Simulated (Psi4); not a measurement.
Field calculation of CCuO (part 1 of 2)

CCuO (Cu(CO)), multiplicity 2, SMILES [O+]#[C-]->[Cu], computed with MP2/CBS, ROHF, in an applied electric field (Psi4 1.11).

The geometry comes from this level: GFN2-xTB.

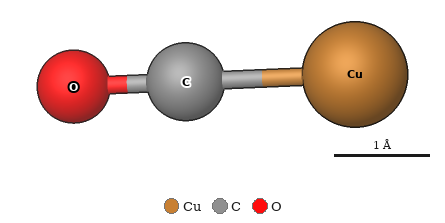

The structure as given in the input (ball-and-stick view, seen at a tilt). Sticks mark near contacts. Bond lengths as drawn: C–Cu 1.81 Å and C–O 1.20 Å.

The input (calc.inp)
```
memory 1600 MB

molecule {
  0 2
  Cu    -0.015250     0.020630    -1.608240
  C      0.002160    -0.002740     0.204610
  O      0.013100    -0.017890     1.403630
  symmetry c1
  no_reorient
  no_com
}

set globals {
  reference rohf
  scf_type df
  freeze_core true
  perturb_h true
  perturb_with dipole
  perturb_dipole [0.0, 0.0, 0.002]
  damping_percentage 40
  maxiter 80
}

e, wfn = energy('mp2/cc-pv[dt]z', return_wfn=True)
```

Run as:
```bash
psi4 calc.inp calc.out -n 1
```

Log
```
Psi4 1.11 release

  //>>>>>>>>>>>>>>>>>>>>>>>>>>>>>>>>>>>//
  //          CBS Computations         //
  //<<<<<<<<<<<<<<<<<<<<<<<<<<<<<<<<<<<//

    -----------------------------------------------------------------------
                               Psi4 1.11 release

    h
    h
    h

    -----------------------------------------------------------------------

    Memory:     1.5 GiB
    Threads:    1
                ecpint, einsums, f̶o̶r̶t̶e̶, gauxc, gcp, g̶d̶m̶a̶, geometric, g̶p̶u̶_̶d̶f̶c̶c̶,
                i̶n̶t̶e̶g̶r̶a̶t̶o̶r̶x̶x̶, i̶p̶i̶, libefp, m̶d̶i̶, m̶p̶2̶d̶, m̶r̶c̶c̶, ooo,
                o̶p̶e̶n̶f̶e̶r̶m̶i̶o̶n̶p̶s̶i̶4̶, pcmsolver, p̶s̶i̶4̶f̶o̶c̶k̶c̶i̶, p̶s̶i̶x̶a̶s̶,
                p̶y̶e̶i̶n̶s̶u̶m̶s̶, r̶e̶s̶p̶, s̶i̶m̶i̶n̶t̶, s̶n̶s̶m̶p̶2̶,
                v̶2̶r̶d̶m̶_̶c̶a̶s̶s̶c̶f̶

   => Loading Basis Set <=

    Name: CC-PVTZ
    Role: ORBITAL
    Keyword: BASIS

         ---------------------------------------------------------
                                   SCF
                             ROHF Reference
                        1 Threads,   1525 MiB Core
         ---------------------------------------------------------

  ==> Geometry <==

    Molecular point group: c1
    Full point group: C1

    Geometry (in Bohr), charge = 0, multiplicity = 2:

       Center              X                  Y                   Z               Mass
    ------------   -----------------  -----------------  -----------------  -----------------
         CU          -0.028818323413     0.038985049968    -3.039133144006    62.929597720000
         C            0.004081808431    -0.005177849584     0.386656862530    12.000000000000
         O            0.024755412243    -0.033807200384     2.652476281476    15.994914619570

  Running in c1 symmetry.

  Rotational constants: A = 10951974.96341  B =      0.08653  C =      0.08653 [cm^-1]
  Rotational constants: A = 328331949423.42267  B =   2593.97530  C =   2593.97528 [MHz]
  Nuclear repulsion =  112.593887808924336

  Charge       = 0
  Multiplicity = 2
  Electrons    = 43
  Nalpha       = 22
  Nbeta        = 21

  ==> Algorithm <==

  SCF Algorithm Type is DF.
  DIIS enabled.
  MOM disabled.
  Fractional occupation disabled.
  Guess Type is SAD.
  Energy threshold   = 1.00e-08
  Density threshold  = 1.00e-08
  Integral threshold = 1.00e-12

  ==> Primary Basis <==

  Basis Set: CC-PVTZ
    Blend: CC-PVTZ
    Number of shells: 40
    Number of basis functions: 128
    Number of Cartesian functions: 154
    Spherical Harmonics?: true
    Max angular momentum: 4

   => Loading Basis Set <=

    Name: (CC-PVTZ AUX)
    Role: JKFIT
    Keyword: DF_BASIS_SCF

  ==> Integral Setup <==

  DFHelper Memory: AOs need 0.056 GiB; user supplied 1.118 GiB.
  SCF_SUBTYPE=INCORE selected. In-core MEM_DF algorithm will be used.
  Using in-core AOs.

  ==> MemDFJK: Density-Fitted J/K Matrices <==

    J tasked:                   Yes
    K tasked:                   Yes
    wK tasked:                   No
    Memory [MiB]:              1144
    Algorithm:                 Core
    Schwarz Cutoff:           1E-12
    Mask sparsity (%):       2.7344
    Fitting Condition:        1E-10

   => Auxiliary Basis Set <=

  Basis Set: (CC-PVTZ AUX)
    Blend: CC-PVTZ-JKFIT + DEF2-UNIVERSAL-JKFIT
    Number of shells: 108
    Number of basis functions: 422
    Number of Cartesian functions: 569
    Spherical Harmonics?: true
    Max angular momentum: 6

  Perturbing V by 0.002000 mu(z).
  Minimum eigenvalue in the overlap matrix is 3.1856137387E-04.
  Reciprocal condition number of the overlap matrix is 6.3032557388E-05.
    Using symmetric orthogonalization.

  ==> Pre-Iterations <==

  SCF Guess: Superposition of Atomic Densities via on-the-fly atomic UHF (no occupation information).

   -------------------------
    Irrep   Nso     Nmo
   -------------------------
     A        128     128
   -------------------------
    Total     128     128
   -------------------------

  ==> Iterations <==

                           Total Energy        Delta E     RMS |[F,P]|

   @DF-ROHF iter SAD: -1747.74829613275983   -1.74775e+03   0.00000e+00
   @DF-ROHF iter   1: -1748.97419396102873   -1.22590e+00   2.30871e-02 DIIS
   @DF-ROHF iter   2: -1713.06896481555737    3.59052e+01   4.41399e-02 DIIS/DAMP=40%
   @DF-ROHF iter   3: -1692.33870645306001    2.07303e+01   1.77316e-02 DIIS/DAMP=40%
   @DF-ROHF iter   4: -1729.71575231455745   -3.73770e+01   1.17957e-02 DIIS/DAMP=40%
   @DF-ROHF iter   5: -1748.37761386176112   -1.86619e+01   2.37213e-03 DIIS/DAMP=40%
   @DF-ROHF iter   6: -1751.61096419212367   -3.23335e+00   1.64362e-03 DIIS/DAMP=40%
   @DF-ROHF iter   7: -1751.24767681078538    3.63287e-01   6.23723e-04 DIIS/DAMP=40%
   @DF-ROHF iter   8: -1751.34462792740646   -9.69511e-02   2.59768e-04 DIIS/DAMP=40%
   @DF-ROHF iter   9: -1751.48115506625413   -1.36527e-01   1.15519e-04 DIIS/DAMP=40%
   @DF-ROHF iter  10: -1751.55219448818070   -7.10394e-02   2.36400e-05 DIIS/DAMP=40%
   @DF-ROHF iter  11: -1751.62730568063739   -7.51112e-02   9.75533e-06 DIIS/DAMP=40%
   @DF-ROHF iter  12: -1751.66082574046663   -3.35201e-02   5.26753e-06 DIIS/DAMP=40%
   @DF-ROHF iter  13: -1751.67599424976083   -1.51685e-02   2.31942e-06 DIIS/DAMP=40%
   @DF-ROHF iter  14: -1751.68168112180615   -5.68687e-03   9.47179e-07 DIIS/DAMP=40%
   @DF-ROHF iter  15: -1751.68355032845966   -1.86921e-03   4.37103e-07 DIIS/DAMP=40%
   @DF-ROHF iter  16: -1751.68486196156869   -1.31163e-03   1.93588e-07 DIIS/DAMP=40%
   @DF-ROHF iter  17: -1751.68513292775765   -2.70966e-04   6.18025e-08 DIIS/DAMP=40%
   @DF-ROHF iter  18: -1751.68526894604020   -1.36018e-04   2.32691e-08 DIIS/DAMP=40%
   @DF-ROHF iter  19: -1751.68533957911723   -7.06331e-05   1.04606e-08 DIIS/DAMP=40%
   @DF-ROHF iter  20: -1751.68536413535116   -2.45562e-05   5.91339e-09 DIIS/DAMP=40%
   @DF-ROHF iter  21: -1751.68537326575824   -9.13041e-06   1.95635e-09 DIIS/DAMP=40%
   @DF-ROHF iter  22: -1751.68537780114548   -4.53539e-06   6.95931e-10 DIIS/DAMP=40%
   @DF-ROHF iter  23: -1751.68537965429050   -1.85315e-06   2.06533e-10 DIIS/DAMP=40%
   @DF-ROHF iter  24: -1751.68538021640393   -5.62113e-07   1.21042e-10 DIIS/DAMP=40%
   @DF-ROHF iter  25: -1751.68538038434986   -1.67946e-07   2.33775e-11 DIIS/DAMP=40%
   @DF-ROHF iter  26: -1751.68538047989773   -9.55479e-08   9.56335e-12 DIIS/DAMP=40%
   @DF-ROHF iter  27: -1751.68538051426390   -3.43662e-08   2.59528e-12 DIIS/DAMP=40%
   @DF-ROHF iter  28: -1751.68538052766348   -1.33996e-08   6.21934e-13 DIIS/DAMP=40%
   @DF-ROHF iter  29: -1751.68538053345219   -5.78871e-09   4.91028e-13 DIIS/DAMP=40%
  Energy and wave function converged.

  ==> Post-Iterations <==

    Orbital Energies [Eh]
    ---------------------

    Doubly Occupied:

       1A   -328.841861     2A    -40.875395     3A    -35.673412
       4A    -35.673412     5A    -35.673373     6A    -20.717476
       7A    -11.449780     8A     -5.062757     9A     -3.377277
      10A     -3.370885    11A     -3.370885    12A     -1.520389
      13A     -0.857162    14A     -0.706251    15A     -0.661392
      16A     -0.661392    17A     -0.538100    18A     -0.538100
      19A     -0.521003    20A     -0.521003    21A     -0.492176

    Singly Occupied:

      22A     -0.054578

    Virtual:

      23A      0.029771    24A      0.029771    25A      0.094933
      26A      0.122368    27A      0.122368    28A      0.188328
      29A      0.300680    30A      0.317905    31A      0.317905
      32A      0.448084    33A      0.448084    34A      0.463896
      35A      0.559810    36A      0.559810    37A      0.601255
      38A      0.680379    39A      0.680379    40A      0.693382
      41A      0.717427    42A      0.808945    43A      0.808945
      44A      0.827093    45A      0.830070    46A      0.830071
      47A      1.084199    48A      1.114518    49A      1.114518
      50A      1.250999    51A      1.251000    52A      1.274376
      53A      1.464792    54A      1.728572    55A      1.728572
      56A      2.102876    57A      2.102878    58A      2.127885
      59A      2.241840    60A      2.311042    61A      2.311042
      62A      2.383286    63A      2.383286    64A      2.542793
      65A      2.542794    66A      2.719796    67A      2.847352
      68A      2.847352    69A      2.852606    70A      3.020662
      71A      3.020662    72A      3.185406    73A      3.185406
      74A      3.295905    75A      3.295905    76A      3.452018
      77A      3.452018    78A      3.486543    79A      3.908364
      80A      3.991086    81A      3.991086    82A      4.020361
      83A      4.020361    84A      4.237980    85A      4.237981
      86A      4.241565    87A      4.538175    88A      4.538176
      89A      4.587483    90A      4.804376    91A      4.804376
      92A      5.095429    93A      5.321377    94A      5.479351
      95A      5.479351    96A      5.799938    97A      5.799938
      98A      6.579381    99A      6.579381   100A      6.684815
     101A      6.701062   102A      6.701062   103A      7.210436
     104A      7.210436   105A      7.393246   106A      7.529226
     107A      8.595038   108A      8.595038   109A      8.780142
     110A      8.780142   111A      9.268159   112A     13.140541
     113A     14.466742   114A     14.466742   115A     14.474559
     116A     14.474559   117A     14.549951   118A     14.549951
     119A     14.622066   120A     14.643683   121A     14.643683
     122A     14.644367   123A     14.644367   124A     14.646706
     125A     14.646706   126A     14.659771   127A     14.659771
     128A     15.009165

    Final Occupation by Irrep:
              A
    DOCC [    21 ]
    SOCC [     1 ]
    NA   [    22 ]
    NB   [    21 ]

  @DF-ROHF Final Energy: -1751.68538053345219

   => Energetics <=

    Nuclear Repulsion Energy =            112.5938878089243360
    One-Electron Energy =               -2666.1486530214251616
    Two-Electron Energy =                 801.8693846790486077
    Total Energy =                      -1751.6853805334524168

Computation Completed

Properties will be evaluated at   0.000000,   0.000000,   0.000000 [a0]

Properties computed using the SCF density matrix

 Multipole Moments:

 ------------------------------------------------------------------------------------
     Multipole            Electronic (a.u.)      Nuclear  (a.u.)        Total (a.u.)
 ------------------------------------------------------------------------------------

 L = 1.  Multiply by 2.5417464519 to convert [e a0] to [Debye]
 Dipole X            :          0.6274747           -0.6131972            0.0142775
 Dipole Y            :         -0.8473903            0.8290417           -0.0183486
 Dipole Z            :         65.7135197          -64.5951097            1.1184099
 Magnitude           :                                                    1.1186515

 ------------------------------------------------------------------------------------

	total time  =         10 seconds =       0.17 minutes

  //>>>>>>>>>>>>>>>>>>>>>>>>>>>>>>>>>>>//
  //               DFMP2               //
  //<<<<<<<<<<<<<<<<<<<<<<<<<<<<<<<<<<<//

   => Loading Basis Set <=

    Name: (CC-PVTZ AUX)
    Role: RIFIT
    Keyword: DF_BASIS_MP2

	 --------------------------------------------------------
	                          DF-MP2
	      2nd-Order Density-Fitted Moller-Plesset Theory
	          ROHF-MBPT(2) Wavefunction,   1 Threads

	 --------------------------------------------------------

	 --------------------------------------------------------
	                 NBF =   128, NAUX =   478
	 --------------------------------------------------------
	   CLASS    FOCC     OCC    AOCC    AVIR     VIR    FVIR
	   ALPHA      11      22      11     106     106       0
	    BETA      11      21      10     107     107       0
	 --------------------------------------------------------
```

The Psi4 run behind this (3 atoms in its input) took 20 s of wall time on one thread of Intel Xeon 6975P-C (Granite Rapids). The host was shared, so the time is rough.
